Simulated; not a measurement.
**Run report: GeSiH$_{4}$Cl$_{3}$OF, molecular dynamics (part 1 of 5)**

GeSiH$_{4}$Cl$_{3}$OF, computed with RHF/def2-SVP.

It belongs to a series of runs on one base structure; here: dynamics from the highest image of the converged band.

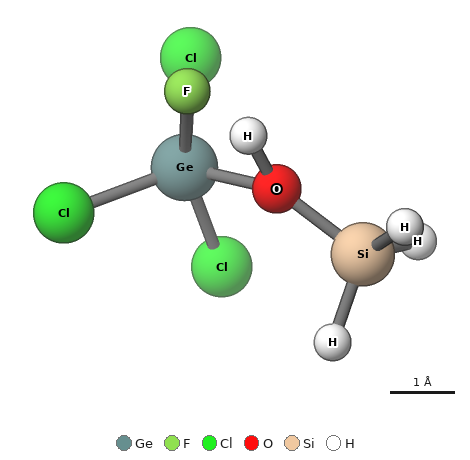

**Figure 1.** The input geometry (ball-and-stick view, seen at a tilt). Sticks mark near contacts.

The input:
```yaml
crystal:
  periodic: [false, false, false]
  atoms:
    - { symbol: Ge, position_ang: [-0.186549, 0.092466, -0.243873] }
    - { symbol: F, position_ang: [-0.40404, 0.902293, 1.590454] }
    - { symbol: Cl, position_ang: [1.544842, -0.924798, 0.452914] }
    - { symbol: Cl, position_ang: [0.016601, 2.051931, -1.042464] }
    - { symbol: Cl, position_ang: [-0.648106, -1.050922, -2.050268] }
    - { symbol: O, position_ang: [-1.813824, -0.338105, 0.558262] }
    - { symbol: Si, position_ang: [-3.25394, -1.20448, 0.255248] }
    - { symbol: H, position_ang: [-2.913943, -2.617546, 0.043522] }
    - { symbol: H, position_ang: [-4.057991, -1.022569, 1.475602] }
    - { symbol: H, position_ang: [-3.916515, -0.613386, -0.915164] }
    - { symbol: H, position_ang: [-1.414935, 0.292317, 1.40577] }
basis:
  gaussian: { orbitals: def2-SVP }
hamiltonian:
  xc: hf
md:
  timestep: 0.5
  n_steps: 200
  ensemble: nve
  temperature: 100.0
  initial_velocities: maxwell_boltzmann
  seed: 5979
```

Command:
```bash
dft run input.yaml --threads 4 --pin off --max-ram 5120MiB --backend cpu --events-out ev --progress --plain --runs-dir out
```

What the program printed:
```
Engine: dft, x86_64-unknown-linux-gnu
Functional definition: HF
  exchange = exact_x
  correlation = 0
1514 factors; integrals over basis functions are off by at most 5.8e-4 eV
mean field evaluation 1: about -106628.5908 eV, gradient 3.9e1 eV
mean field evaluation 2: about -106628.6429 eV, gradient 3.9e1 eV
mean field evaluation 4: about -106632.1209 eV, gradient 2.9e0 eV
mean field evaluation 8: about -106632.1550 eV, gradient 1.4e-4 eV
mean field -106632.15505042 eV, -3918.6594202322 hartree, gradient 2.8e-5 eV, S^2 0.000000; 0 other end points of the search recorded, 0 dependent functions left out
the calculation of the forces begins
reference -106632.15505042 eV, -3918.6594202322 hartree; 59, 59 occupied and 93, 93 virtual orbitals, 1514 factors
md step     0: t =     0.00 fs  T =   100.0 K  F+E_penalty+E_count = -106632.15505042 eV  E_kin = 0.116334 eV  conserved = -106632.03871642 eV  (34 SCF iters)
these checks for a lower state are left out or cut short: starts, cluster_reference, orbital_swaps, neighbouring_geometries, increment
1514 factors; integrals over basis functions are off by at most 5.7e-4 eV
mean field evaluation 16: about -106632.1540 eV, gradient 3.4e-3 eV
mean field -106632.15402011 eV, -3918.6593823693 hartree, gradient 4.2e-5 eV, S^2 0.000000; 0 other end points of the search recorded, 0 dependent functions left out
the calculation of the forces begins
reference -106632.15402011 eV, -3918.6593823693 hartree; 59, 59 occupied and 93, 93 virtual orbitals, 1514 factors
md step     1: t =     0.50 fs  T =    99.1 K  F+E_penalty+E_count = -106632.15402011 eV  E_kin = 0.115310 eV  conserved = -106632.03871024 eV  (36 SCF iters)
[... from here on the SCF iterations and repeated set-up lines of each step are left out, up to the last step ...]
md step     2: t =     1.00 fs  T =    96.6 K  F+E_penalty+E_count = -106632.15102126 eV  E_kin = 0.112333 eV  conserved = -106632.03868851 eV  (36 SCF iters)
md step     3: t =     1.50 fs  T =    92.6 K  F+E_penalty+E_count = -106632.14640591 eV  E_kin = 0.107751 eV  conserved = -106632.03865475 eV  (36 SCF iters)
md step     4: t =     2.00 fs  T =    87.8 K  F+E_penalty+E_count = -106632.14071414 eV  E_kin = 0.102099 eV  conserved = -106632.03861508 eV  (36 SCF iters)
md step     5: t =     2.50 fs  T =    82.5 K  F+E_penalty+E_count = -106632.13457766 eV  E_kin = 0.096001 eV  conserved = -106632.03857675 eV  (27 SCF iters)
md step     6: t =     3.00 fs  T =    77.4 K  F+E_penalty+E_count = -106632.12860558 eV  E_kin = 0.090059 eV  conserved = -106632.03854658 eV  (27 SCF iters)
md step     7: t =     3.50 fs  T =    72.8 K  F+E_penalty+E_count = -106632.12327694 eV  E_kin = 0.084747 eV  conserved = -106632.03852945 eV  (28 SCF iters)
md step     8: t =     4.00 fs  T =    69.1 K  F+E_penalty+E_count = -106632.11886440 eV  E_kin = 0.080337 eV  conserved = -106632.03852716 eV  (28 SCF iters)
md step     9: t =     4.50 fs  T =    66.1 K  F+E_penalty+E_count = -106632.11540610 eV  E_kin = 0.076868 eV  conserved = -106632.03853812 eV  (28 SCF iters)
md step    10: t =     5.00 fs  T =    63.8 K  F+E_penalty+E_count = -106632.11273001 eV  E_kin = 0.074172 eV  conserved = -106632.03855792 eV  (27 SCF iters)
md step    11: t =     5.50 fs  T =    61.8 K  F+E_penalty+E_count = -106632.11052242 eV  E_kin = 0.071942 eV  conserved = -106632.03858066 eV  (27 SCF iters)
md step    12: t =     6.00 fs  T =    60.0 K  F+E_penalty+E_count = -106632.10842145 eV  E_kin = 0.069821 eV  conserved = -106632.03860044 eV  (36 SCF iters)
md step    13: t =     6.50 fs  T =    58.0 K  F+E_penalty+E_count = -106632.10611257 eV  E_kin = 0.067501 eV  conserved = -106632.03861191 eV  (36 SCF iters)
md step    14: t =     7.00 fs  T =    55.7 K  F+E_penalty+E_count = -106632.10340877 eV  E_kin = 0.064796 eV  conserved = -106632.03861240 eV  (36 SCF iters)
md step    15: t =     7.50 fs  T =    53.0 K  F+E_penalty+E_count = -106632.10029723 eV  E_kin = 0.061696 eV  conserved = -106632.03860111 eV  (36 SCF iters)
md step    16: t =     8.00 fs  T =    50.2 K  F+E_penalty+E_count = -106632.09695087 eV  E_kin = 0.058371 eV  conserved = -106632.03858006 eV  (36 SCF iters)
md step    17: t =     8.50 fs  T =    47.4 K  F+E_penalty+E_count = -106632.09370106 eV  E_kin = 0.055149 eV  conserved = -106632.03855233 eV  (36 SCF iters)
md step    18: t =     9.00 fs  T =    45.1 K  F+E_penalty+E_count = -106632.09098313 eV  E_kin = 0.052460 eV  conserved = -106632.03852302 eV  (28 SCF iters)
md step    19: t =     9.50 fs  T =    43.6 K  F+E_penalty+E_count = -106632.08925901 eV  E_kin = 0.050762 eV  conserved = -106632.03849731 eV  (28 SCF iters)
md step    20: t =    10.00 fs  T =    43.4 K  F+E_penalty+E_count = -106632.08893402 eV  E_kin = 0.050454 eV  conserved = -106632.03848010 eV  (28 SCF iters)
md step    21: t =    10.50 fs  T =    44.5 K  F+E_penalty+E_count = -106632.09027957 eV  E_kin = 0.051805 eV  conserved = -106632.03847485 eV  (36 SCF iters)
md step    22: t =    11.00 fs  T =    47.2 K  F+E_penalty+E_count = -106632.09337608 eV  E_kin = 0.054894 eV  conserved = -106632.03848251 eV  (36 SCF iters)
md step    23: t =    11.50 fs  T =    51.2 K  F+E_penalty+E_count = -106632.09809088 eV  E_kin = 0.059587 eV  conserved = -106632.03850369 eV  (36 SCF iters)
md step    24: t =    12.00 fs  T =    56.3 K  F+E_penalty+E_count = -106632.10408756 eV  E_kin = 0.065553 eV  conserved = -106632.03853446 eV  (36 SCF iters)
md step    25: t =    12.50 fs  T =    62.2 K  F+E_penalty+E_count = -106632.11088070 eV  E_kin = 0.072311 eV  conserved = -106632.03856960 eV  (36 SCF iters)
md step    26: t =    13.00 fs  T =    68.2 K  F+E_penalty+E_count = -106632.11791851 eV  E_kin = 0.079316 eV  conserved = -106632.03860284 eV  (36 SCF iters)
md step    27: t =    13.50 fs  T =    74.0 K  F+E_penalty+E_count = -106632.12468349 eV  E_kin = 0.086056 eV  conserved = -106632.03862783 eV  (36 SCF iters)
md step    28: t =    14.00 fs  T =    79.2 K  F+E_penalty+E_count = -106632.13079277 eV  E_kin = 0.092153 eV  conserved = -106632.03863937 eV  (36 SCF iters)
md step    29: t =    14.50 fs  T =    83.8 K  F+E_penalty+E_count = -106632.13607883 eV  E_kin = 0.097444 eV  conserved = -106632.03863502 eV  (36 SCF iters)
md step    30: t =    15.00 fs  T =    87.7 K  F+E_penalty+E_count = -106632.14063099 eV  E_kin = 0.102016 eV  conserved = -106632.03861546 eV  (36 SCF iters)
md step    31: t =    15.50 fs  T =    91.3 K  F+E_penalty+E_count = -106632.14478605 eV  E_kin = 0.106201 eV  conserved = -106632.03858510 eV  (36 SCF iters)
md step    32: t =    16.00 fs  T =    95.0 K  F+E_penalty+E_count = -106632.14906150 eV  E_kin = 0.110510 eV  conserved = -106632.03855192 eV  (36 SCF iters)
md step    33: t =    16.50 fs  T =    99.3 K  F+E_penalty+E_count = -106632.15403547 eV  E_kin = 0.115509 eV  conserved = -106632.03852660 eV  (35 SCF iters)
md step    34: t =    17.00 fs  T =   104.6 K  F+E_penalty+E_count = -106632.16018742 eV  E_kin = 0.121666 eV  conserved = -106632.03852108 eV  (35 SCF iters)
md step    35: t =    17.50 fs  T =   111.0 K  F+E_penalty+E_count = -106632.16772459 eV  E_kin = 0.129178 eV  conserved = -106632.03854669 eV  (35 SCF iters)
md step    36: t =    18.00 fs  T =   118.5 K  F+E_penalty+E_count = -106632.17642776 eV  E_kin = 0.137819 eV  conserved = -106632.03860874 eV  (35 SCF iters)
md step    37: t =    18.50 fs  T =   126.2 K  F+E_penalty+E_count = -106632.18557578 eV  E_kin = 0.146871 eV  conserved = -106632.03870456 eV  (35 SCF iters)
md step    38: t =    19.00 fs  T =   133.4 K  F+E_penalty+E_count = -106632.19401272 eV  E_kin = 0.155198 eV  conserved = -106632.03881502 eV  (35 SCF iters)
md step    39: t =    19.50 fs  T =   138.9 K  F+E_penalty+E_count = -106632.20045256 eV  E_kin = 0.161551 eV  conserved = -106632.03890116 eV  (35 SCF iters)
md step    40: t =    20.00 fs  T =   142.0 K  F+E_penalty+E_count = -106632.20405746 eV  E_kin = 0.165146 eV  conserved = -106632.03891120 eV  (35 SCF iters)
md step    41: t =    20.50 fs  T =   143.0 K  F+E_penalty+E_count = -106632.20515896 eV  E_kin = 0.166350 eV  conserved = -106632.03880914 eV  (35 SCF iters)
md step    42: t =    21.00 fs  T =   143.6 K  F+E_penalty+E_count = -106632.20569511 eV  E_kin = 0.167077 eV  conserved = -106632.03861782 eV  (38 SCF iters)
md step    43: t =    21.50 fs  T =   146.4 K  F+E_penalty+E_count = -106632.20876573 eV  E_kin = 0.170327 eV  conserved = -106632.03843877 eV  (35 SCF iters)
md step    44: t =    22.00 fs  T =   153.6 K  F+E_penalty+E_count = -106632.21708770 eV  E_kin = 0.178685 eV  conserved = -106632.03840265 eV  (35 SCF iters)
md step    45: t =    22.50 fs  T =   165.5 K  F+E_penalty+E_count = -106632.23112123 eV  E_kin = 0.192557 eV  conserved = -106632.03856463 eV  (35 SCF iters)
md step    46: t =    23.00 fs  T =   180.1 K  F+E_penalty+E_count = -106632.24834203 eV  E_kin = 0.209497 eV  conserved = -106632.03884512 eV  (35 SCF iters)
md step    47: t =    23.50 fs  T =   193.7 K  F+E_penalty+E_count = -106632.26446413 eV  E_kin = 0.225379 eV  conserved = -106632.03908484 eV  (35 SCF iters)
md step    48: t =    24.00 fs  T =   203.4 K  F+E_penalty+E_count = -106632.27581778 eV  E_kin = 0.236658 eV  conserved = -106632.03915945 eV  (35 SCF iters)
md step    49: t =    24.50 fs  T =   208.2 K  F+E_penalty+E_count = -106632.28124564 eV  E_kin = 0.242203 eV  conserved = -106632.03904281 eV  (35 SCF iters)
md step    50: t =    25.00 fs  T =   209.5 K  F+E_penalty+E_count = -106632.28253337 eV  E_kin = 0.243736 eV  conserved = -106632.03879689 eV  (36 SCF iters)
md step    51: t =    25.50 fs  T =   210.6 K  F+E_penalty+E_count = -106632.28350436 eV  E_kin = 0.244985 eV  conserved = -106632.03851969 eV  (36 SCF iters)
md step    52: t =    26.00 fs  T =   215.1 K  F+E_penalty+E_count = -106632.28849860 eV  E_kin = 0.250191 eV  conserved = -106632.03830726 eV  (37 SCF iters)
md step    53: t =    26.50 fs  T =   225.7 K  F+E_penalty+E_count = -106632.30084572 eV  E_kin = 0.262611 eV  conserved = -106632.03823486 eV  (36 SCF iters)
md step    54: t =    27.00 fs  T =   243.5 K  F+E_penalty+E_count = -106632.32165573 eV  E_kin = 0.283305 eV  conserved = -106632.03835084 eV  (36 SCF iters)
md step    55: t =    27.50 fs  T =   266.8 K  F+E_penalty+E_count = -106632.34908750 eV  E_kin = 0.310426 eV  conserved = -106632.03866161 eV  (35 SCF iters)
md step    56: t =    28.00 fs  T =   291.6 K  F+E_penalty+E_count = -106632.37834196 eV  E_kin = 0.339239 eV  conserved = -106632.03910267 eV  (35 SCF iters)
md step    57: t =    28.50 fs  T =   312.3 K  F+E_penalty+E_count = -106632.40281301 eV  E_kin = 0.363307 eV  conserved = -106632.03950633 eV  (35 SCF iters)
md step    58: t =    29.00 fs  T =   324.2 K  F+E_penalty+E_count = -106632.41679001 eV  E_kin = 0.377168 eV  conserved = -106632.03962203 eV  (35 SCF iters)
md step    59: t =    29.50 fs  T =   326.6 K  F+E_penalty+E_count = -106632.41923709 eV  E_kin = 0.379977 eV  conserved = -106632.03926051 eV  (35 SCF iters)
md step    60: t =    30.00 fs  T =   324.7 K  F+E_penalty+E_count = -106632.41631525 eV  E_kin = 0.377768 eV  conserved = -106632.03854736 eV  (35 SCF iters)
md step    61: t =    30.50 fs  T =   327.6 K  F+E_penalty+E_count = -106632.41910526 eV  E_kin = 0.381115 eV  conserved = -106632.03799058 eV  (36 SCF iters)
md step    62: t =    31.00 fs  T =   342.0 K  F+E_penalty+E_count = -106632.43598764 eV  E_kin = 0.397912 eV  conserved = -106632.03807609 eV  (36 SCF iters)
md step    63: t =    31.50 fs  T =   367.0 K  F+E_penalty+E_count = -106632.46566282 eV  E_kin = 0.426924 eV  conserved = -106632.03873897 eV  (36 SCF iters)
md step    64: t =    32.00 fs  T =   394.3 K  F+E_penalty+E_count = -106632.49811516 eV  E_kin = 0.458685 eV  conserved = -106632.03943033 eV  (38 SCF iters)
md step    65: t =    32.50 fs  T =   415.1 K  F+E_penalty+E_count = -106632.52259415 eV  E_kin = 0.482908 eV  conserved = -106632.03968628 eV  (35 SCF iters)
md step    66: t =    33.00 fs  T =   425.7 K  F+E_penalty+E_count = -106632.53468470 eV  E_kin = 0.495230 eV  conserved = -106632.03945425 eV  (35 SCF iters)
md step    67: t =    33.50 fs  T =   428.5 K  F+E_penalty+E_count = -106632.53747860 eV  E_kin = 0.498511 eV  conserved = -106632.03896791 eV  (35 SCF iters)
md step    68: t =    34.00 fs  T =   429.6 K  F+E_penalty+E_count = -106632.53825548 eV  E_kin = 0.499755 eV  conserved = -106632.03850083 eV  (36 SCF iters)
md step    69: t =    34.50 fs  T =   434.9 K  F+E_penalty+E_count = -106632.54422797 eV  E_kin = 0.505986 eV  conserved = -106632.03824220 eV  (37 SCF iters)
md step    70: t =    35.00 fs  T =   448.0 K  F+E_penalty+E_count = -106632.55943190 eV  E_kin = 0.521150 eV  conserved = -106632.03828195 eV  (36 SCF iters)
md step    71: t =    35.50 fs  T =   468.1 K  F+E_penalty+E_count = -106632.58321347 eV  E_kin = 0.544593 eV  conserved = -106632.03862058 eV  (36 SCF iters)
md step    72: t =    36.00 fs  T =   490.9 K  F+E_penalty+E_count = -106632.61027436 eV  E_kin = 0.571120 eV  conserved = -106632.03915388 eV  (35 SCF iters)
md step    73: t =    36.50 fs  T =   509.6 K  F+E_penalty+E_count = -106632.63248177 eV  E_kin = 0.592836 eV  conserved = -106632.03964576 eV  (35 SCF iters)
md step    74: t =    37.00 fs  T =   518.3 K  F+E_penalty+E_count = -106632.64271294 eV  E_kin = 0.602950 eV  conserved = -106632.03976249 eV  (35 SCF iters)
md step    75: t =    37.50 fs  T =   516.3 K  F+E_penalty+E_count = -106632.63991694 eV  E_kin = 0.600637 eV  conserved = -106632.03928024 eV  (36 SCF iters)
md step    76: t =    38.00 fs  T =   510.3 K  F+E_penalty+E_count = -106632.63208081 eV  E_kin = 0.593667 eV  conserved = -106632.03841365 eV  (35 SCF iters)
md step    77: t =    38.50 fs  T =   511.2 K  F+E_penalty+E_count = -106632.63253658 eV  E_kin = 0.594695 eV  conserved = -106632.03784130 eV  (36 SCF iters)
md step    78: t =    39.00 fs  T =   525.9 K  F+E_penalty+E_count = -106632.64985829 eV  E_kin = 0.611763 eV  conserved = -106632.03809514 eV  (36 SCF iters)
md step    79: t =    39.50 fs  T =   551.3 K  F+E_penalty+E_count = -106632.68024510 eV  E_kin = 0.641303 eV  conserved = -106632.03894200 eV  (37 SCF iters)
md step    80: t =    40.00 fs  T =   577.0 K  F+E_penalty+E_count = -106632.71086561 eV  E_kin = 0.671207 eV  conserved = -106632.03965846 eV  (35 SCF iters)
md step    81: t =    40.50 fs  T =   593.7 K  F+E_penalty+E_count = -106632.73041475 eV  E_kin = 0.690629 eV  conserved = -106632.03978563 eV  (35 SCF iters)
md step    82: t =    41.00 fs  T =   599.0 K  F+E_penalty+E_count = -106632.73627949 eV  E_kin = 0.696888 eV  conserved = -106632.03939110 eV  (35 SCF iters)
md step    83: t =    41.50 fs  T =   597.6 K  F+E_penalty+E_count = -106632.73401154 eV  E_kin = 0.695204 eV  conserved = -106632.03880735 eV  (35 SCF iters)
md step    84: t =    42.00 fs  T =   596.6 K  F+E_penalty+E_count = -106632.73244555 eV  E_kin = 0.694103 eV  conserved = -106632.03834264 eV  (36 SCF iters)
md step    85: t =    42.50 fs  T =   602.3 K  F+E_penalty+E_count = -106632.73880992 eV  E_kin = 0.700634 eV  conserved = -106632.03817618 eV  (36 SCF iters)
md step    86: t =    43.00 fs  T =   616.6 K  F+E_penalty+E_count = -106632.75571912 eV  E_kin = 0.717353 eV  conserved = -106632.03836588 eV  (38 SCF iters)
md step    87: t =    43.50 fs  T =   637.2 K  F+E_penalty+E_count = -106632.78019164 eV  E_kin = 0.741335 eV  conserved = -106632.03885709 eV  (36 SCF iters)
md step    88: t =    44.00 fs  T =   657.7 K  F+E_penalty+E_count = -106632.80462149 eV  E_kin = 0.765161 eV  conserved = -106632.03946071 eV  (35 SCF iters)
md step    89: t =    44.50 fs  T =   670.6 K  F+E_penalty+E_count = -106632.81995207 eV  E_kin = 0.780107 eV  conserved = -106632.03984483 eV  (35 SCF iters)
md step    90: t =    45.00 fs  T =   671.6 K  F+E_penalty+E_count = -106632.82091347 eV  E_kin = 0.781254 eV  conserved = -106632.03965938 eV  (35 SCF iters)
md step    91: t =    45.50 fs  T =   663.8 K  F+E_penalty+E_count = -106632.81108724 eV  E_kin = 0.772215 eV  conserved = -106632.03887192 eV  (35 SCF iters)
md step    92: t =    46.00 fs  T =   657.4 K  F+E_penalty+E_count = -106632.80283053 eV  E_kin = 0.764798 eV  conserved = -106632.03803250 eV  (37 SCF iters)
md step    93: t =    46.50 fs  T =   662.6 K  F+E_penalty+E_count = -106632.80879297 eV  E_kin = 0.770886 eV  conserved = -106632.03790684 eV  (36 SCF iters)
md step    94: t =    47.00 fs  T =   681.0 K  F+E_penalty+E_count = -106632.83082315 eV  E_kin = 0.792190 eV  conserved = -106632.03863301 eV  (36 SCF iters)
md step    95: t =    47.50 fs  T =   703.6 K  F+E_penalty+E_count = -106632.85802601 eV  E_kin = 0.818482 eV  conserved = -106632.03954450 eV  (35 SCF iters)
md step    96: t =    48.00 fs  T =   719.0 K  F+E_penalty+E_count = -106632.87634696 eV  E_kin = 0.836408 eV  conserved = -106632.03993888 eV  (35 SCF iters)
md step    97: t =    48.50 fs  T =   721.6 K  F+E_penalty+E_count = -106632.87912029 eV  E_kin = 0.839444 eV  conserved = -106632.03967628 eV  (35 SCF iters)
md step    98: t =    49.00 fs  T =   714.0 K  F+E_penalty+E_count = -106632.86971373 eV  E_kin = 0.830656 eV  conserved = -106632.03905809 eV  (35 SCF iters)
md step    99: t =    49.50 fs  T =   703.9 K  F+E_penalty+E_count = -106632.85732689 eV  E_kin = 0.818867 eV  conserved = -106632.03846011 eV  (36 SCF iters)
md step   100: t =    50.00 fs  T =   698.9 K  F+E_penalty+E_count = -106632.85118570 eV  E_kin = 0.813051 eV  conserved = -106632.03813518 eV  (36 SCF iters)
md step   101: t =    50.50 fs  T =   703.3 K  F+E_penalty+E_count = -106632.85638217 eV  E_kin = 0.818191 eV  conserved = -106632.03819071 eV  (36 SCF iters)
md step   102: t =    51.00 fs  T =   716.4 K  F+E_penalty+E_count = -106632.87203908 eV  E_kin = 0.833432 eV  conserved = -106632.03860739 eV  (36 SCF iters)
md step   103: t =    51.50 fs  T =   732.8 K  F+E_penalty+E_count = -106632.89167120 eV  E_kin = 0.852445 eV  conserved = -106632.03922609 eV  (35 SCF iters)
md step   104: t =    52.00 fs  T =   744.6 K  F+E_penalty+E_count = -106632.90589298 eV  E_kin = 0.866166 eV  conserved = -106632.03972737 eV  (35 SCF iters)
md step   105: t =    52.50 fs  T =   746.0 K  F+E_penalty+E_count = -106632.90755029 eV  E_kin = 0.867836 eV  conserved = -106632.03971423 eV  (35 SCF iters)
md step   106: t =    53.00 fs  T =   738.1 K  F+E_penalty+E_count = -106632.89762846 eV  E_kin = 0.858605 eV  conserved = -106632.03902375 eV  (35 SCF iters)
md step   107: t =    53.50 fs  T =   729.9 K  F+E_penalty+E_count = -106632.88715606 eV  E_kin = 0.849069 eV  conserved = -106632.03808666 eV  (36 SCF iters)
md step   108: t =    54.00 fs  T =   732.9 K  F+E_penalty+E_count = -106632.89033239 eV  E_kin = 0.852595 eV  conserved = -106632.03773769 eV  (37 SCF iters)
md step   109: t =    54.50 fs  T =   751.3 K  F+E_penalty+E_count = -106632.91233088 eV  E_kin = 0.873994 eV  conserved = -106632.03833731 eV  (36 SCF iters)
md step   110: t =    55.00 fs  T =   777.8 K  F+E_penalty+E_count = -106632.94418507 eV  E_kin = 0.904864 eV  conserved = -106632.03932114 eV  (35 SCF iters)
md step   111: t =    55.50 fs  T =   800.3 K  F+E_penalty+E_count = -106632.97085969 eV  E_kin = 0.930983 eV  conserved = -106632.03987683 eV  (35 SCF iters)
md step   112: t =    56.00 fs  T =   811.1 K  F+E_penalty+E_count = -106632.98327540 eV  E_kin = 0.943551 eV  conserved = -106632.03972430 eV  (35 SCF iters)
```

Run time: the run behind this (11 atoms in its input) took 3.6 min of wall time on 4 threads of AMD EPYC 9R45 (Zen 5), with a peak memory of 0.55 GiB. The host was shared, and the program was a development build.
